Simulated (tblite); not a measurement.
# IPEA1-xTB run of CH4BBrO (SMILES OCBBr)

What is the vertical ionisation energy of CH4BBrO at IPEA1-xTB? 

Program for the calculation: tblite 0.8.0.

29 further runs of the same task are left out: 29 set aside as unsound or not needed.

### 1 The molecule

The species is CH4BBrO (8 atoms), meant as a singlet with charge 0. SMILES: `OCBBr`. Geometry: relaxed at GFN2-xTB. This is one conformer, not always the lowest.

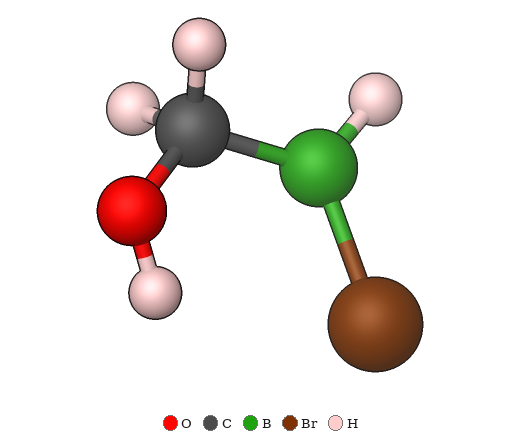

Viewed from a chosen angle; oxygen red, carbon dark grey, boron green, bromine brown, hydrogen pink.

### 2 Energy and forces at IPEA1-xTB

Contents of script.py:

```python
"""IPEA1-xTB energy and gradient"""
import json
import numpy as np
from tblite.interface import Calculator

symbols = ["O", "C", "B", "Br", "H", "H", "H", "H"]
numbers = np.array([8, 6, 5, 35, 1, 1, 1, 1])
positions = np.array([  # bohr
    [-0.383085, 2.889524, -0.531618],
    [0.906161, 0.770290, 0.470598],
    [-0.385580, -1.902841, 0.293645],
    [-3.299802, -2.342108, -1.619722],
    [-1.494906, 2.363858, -1.879748],
    [1.343312, 1.257121, 2.439315],
    [2.781053, 0.618243, -0.454328],
    [0.532827, -3.654088, 1.281858],
])

xtb = Calculator("IPEA1-xTB", numbers, positions, charge=0, uhf=0)
xtb.set("verbosity", 0)
xtb.set("accuracy", 0.1)
xtb.add("spin-polarization", 1.0)
result = xtb.singlepoint()

print(f"Energy: {result.get('energy'):.8f} Eh")
eps = np.atleast_2d(result.get("orbital-energies")) * 27.211386
occ = np.atleast_2d(result.get("orbital-occupations"))
filled = occ.sum(axis=0) if eps.shape[0] == 1 else occ[0]
homo = np.nonzero(filled > 0.5)[0].max()
print(f"HOMO {eps[0, homo]:.4f} eV")
if homo + 1 < eps.shape[1]:
    print(f"LUMO {eps[0, homo + 1]:.4f} eV, gap {eps[0, homo + 1] - eps[0, homo]:.4f} eV")
mu = result.get("dipole") * 2.541746
print(f"dipole: {np.linalg.norm(mu):.4f} D, components " + " ".join(f"{c:.4f}" for c in mu))
q = result.get("charges")
g = result.get("gradient")
print("atom     charge      dE/dx        dE/dy        dE/dz   (Eh/bohr)")
for i, s in enumerate(symbols):
    print(f"{s:<2}{i + 1:<3} {q[i]:9.4f} {g[i, 0]:12.7f} {g[i, 1]:12.7f} {g[i, 2]:12.7f}")
print(f"gradient norm {np.linalg.norm(g):.6f} Eh/bohr")
out = {k: np.asarray(result.get(k)).tolist() for k in ("energy", "gradient", "charges", "dipole", "orbital-energies", "orbital-occupations")}
out.update(symbols=symbols, positions=(positions * 0.529177210903).tolist())
json.dump(out, open("results.json", "w"))
```

Started as:

```sh
$ python script.py
```

What it wrote:

```text
Energy: -14.88222433 Eh
HOMO -12.0935 eV
LUMO -7.7283 eV, gap 4.3652 eV
dipole: 1.3652 D, components 1.0488 -0.8689 -0.0944
atom     charge      dE/dx        dE/dy        dE/dz   (Eh/bohr)
O 1     -0.3383    0.0028914    0.0041510   -0.0018591
C 2      0.0139    0.0005011   -0.0087510    0.0014103
B 3     -0.0134   -0.0310441   -0.0098071   -0.0178158
Br4     -0.0062    0.0355567    0.0031260    0.0230791
H 5      0.2216   -0.0005351   -0.0012228    0.0025616
H 6      0.0675   -0.0017246    0.0000871   -0.0015101
H 7      0.0671   -0.0009716    0.0022563   -0.0002132
H 8     -0.0122   -0.0046737    0.0101605   -0.0056528
gradient norm 0.058895 Eh/bohr
```

It took 0.16 s on 1 thread of Intel Xeon at 2.70GHz, shared host.

### 3 The doublet cation at the same level

Contents of geom.xyz:

```xyz
8

O     -0.202720     1.529070    -0.281320
C      0.479520     0.407620     0.249030
B     -0.204040    -1.006940     0.155390
Br    -1.746180    -1.239390    -0.857120
H     -0.791070     1.250900    -0.994720
H      0.710850     0.665240     1.290830
H      1.471670     0.327160    -0.240420
H      0.281960    -1.933660     0.678330
```

Contents of calc.py:

```python
import json
import numpy as np
from ase.io import read
from tblite.ase import TBLite
from ase.units import kcal, mol as mol_
from ase.units import Debye

system = read("geom.xyz")
start = system.get_positions()

system.calc = TBLite(
    method="IPEA1-xTB",
    charge=1,
    multiplicity=2,
    accuracy=0.1,
    spin_polarization=1.0,
    verbosity=0,
)
print(f"E: {system.get_potential_energy() / (kcal / mol_):.6f} kcal/mol")
print(f"Dipole: {np.linalg.norm(system.get_dipole_moment()) / Debye:.4f} D")
for a, q in zip(system, system.get_charges()):
    print(f"{a.symbol}{a.index + 1} {q:+.4f}")
print("Forces (eV/angstrom):")
for a, F in zip(system, system.get_forces()):
    print(f"{a.symbol:<2} {F[0]:11.6f} {F[1]:11.6f} {F[2]:11.6f}")
json.dump(dict(energy=system.get_potential_energy(), forces=system.get_forces().tolist(), dipole=system.get_dipole_moment().tolist(), charges=system.get_charges().tolist(),
               symbols=system.get_chemical_symbols(), start=start.tolist(), final=system.positions.tolist()), open("results.json", "w"))
```

Started as:

```sh
$ python calc.py
```

What it wrote:

```text
E: -8991.382472 kcal/mol
Dipole: 1.0751 D
O1 -0.1560
C2 +0.0792
B3 +0.1112
Br4 +0.1670
H5 +0.3142
H6 +0.1621
H7 +0.2134
H8 +0.1089
Forces (eV/angstrom):
O     0.733861   -2.336834    1.530412
C    -0.617907    3.053285   -0.411590
B     0.933427   -0.278913    0.193741
Br   -1.540689   -0.182156   -0.955553
H     0.148160    0.321169   -0.690872
H     0.180022    0.155345    0.136024
H    -0.181631   -0.457194   -0.296398
H     0.344758   -0.274703    0.494236
```

Wall time 0.73 s (1 thread of Intel Xeon at 2.70GHz, shared host); peak memory 0.091 GiB.

### 4 Results

At IPEA1-xTB:

```
                                          quantity         value
                     singlet CH4BBrO: total energy  -14.88222 Eh
                    singlet CH4BBrO: dipole moment        1.37 D
                      singlet CH4BBrO: HOMO energy     -12.09 eV
                      singlet CH4BBrO: LUMO energy      -7.73 eV
                    singlet CH4BBrO: HOMO–LUMO gap       4.37 eV
         singlet CH4BBrO: largest force on an atom    2.186 eV/Å
                      doublet cation: total energy  -14.32868 Eh
          doublet cation: largest force on an atom    3.142 eV/Å
vertical ionisation energy (to the doublet cation)     15.063 eV
```

What this shows: The vertical ionisation energy comes to 15.06 eV (1453 kJ/mol). The largest force (singlet CH4BBrO) is 2.19 eV/Å: the shape isn't a stationary point for this species at this level. No empirical shift is applied, and without it xTB methods put this difference several eV too high. Mulliken charges (singlet CH4BBrO) run from -0.34 on O1 to +0.22 on H5. Mulliken charges (doublet cation) run from -0.16 on O1 to +0.31 on H5.
